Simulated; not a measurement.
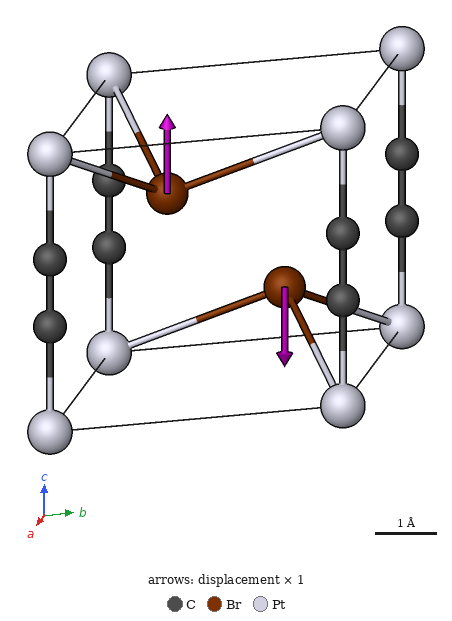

A relaxation of a crystal of PtC₂Br₂ (a generated structure, set up in P-3m1). The starting structure is drawn; purple arrows show the displacements (the part carried along by the change of the cell is left out), at their true length.

Style: ball-and-stick. Shown: the cell of the calculation, slightly off an axis.

All numbers below come from DFT, PAW plane waves, r2SCAN.

Input
```yaml
crystal:
  lattice:
    - [5.119155, 0.0, 0.0]
    - [-2.559578, 4.433319, 0.0]
    - [0.0, 0.0, 4.75482]
  atoms:
    - { symbol: C, position: [0.0, 0.0, 0.3795] }
    - { symbol: C, position: [0.0, 0.0, 0.6205] }
    - { symbol: Br, position: [0.3333, 0.6667, 0.2683] }
    - { symbol: Br, position: [0.6667, 0.3333, 0.7317] }
    - { symbol: Pt, position: [0.0, 0.0, 0.0] }
  symmetry: { tolerance: 0.0003 }
kpoints:
  mp_grid: { grid: [4, 4, 4], shift: [0, 0, 0] }
magnetization:
  spin_polarized: false
scf:
  occupations: { method: tetrahedron }
hamiltonian:
  pseudopotentials: { kind: paw }
  xc: r2scan
basis:
  ecutwfc: 500
output:
  forces: true
  stress: true
  eigenvalues: true
relax:
  max_steps: 40
  cell: {}
```

Launched with:
```bash
dft run input.yaml --threads 1 --pin off --max-ram 2560MiB --backend cpu --events-out ev --progress --plain --runs-dir out
```

Question: What did the optimiser do to the structure, and how much energy did it gain?

Answer: Over 10 accepted moves (16 points after the start) the energy falls by 2.198 eV per cell of the calculation. The largest force component goes from 11 to 0.0041 eV/Å. Pressure: 13.33 GPa at the start and 0.04 GPa at the end. The line search rejected the trial steps at points 8, 10, 11, 12, 13 of the run. The SCF was repeated once at an unchanged geometry on a basis and grid sized afresh for the cell, which shifted the energy by 1.8 meV per cell of the calculation at most. The largest moves relative to the cell, 1.37 Å, are those of Br3 and Br4. Br3 goes along −c. By element the largest moves are Br 1.37 Å, C 0.01 Å. Pt stays in place. Cell: a = b 5.119 → 5.062 Å (−1.1 %), c 4.755 → 5.124 Å (+7.8 %). Volume +5.4 %. Near-neighbour distances that change, for instance: Br3–Br4 3.904 → 2.923 Å, Br3–Pt5 3.219 → 2.923 Å, C1–Pt5 1.804 → 1.934 Å, C1–C2 1.146 → 1.256 Å. The space group (tolerance 0.01 Å) goes from P-3m1 (No. 164) to P6/mmm (No. 191).

Time and hardware: the run behind this (5 atoms in its input) took 96 s of wall time on one thread (processor not recorded). The program was a development build.
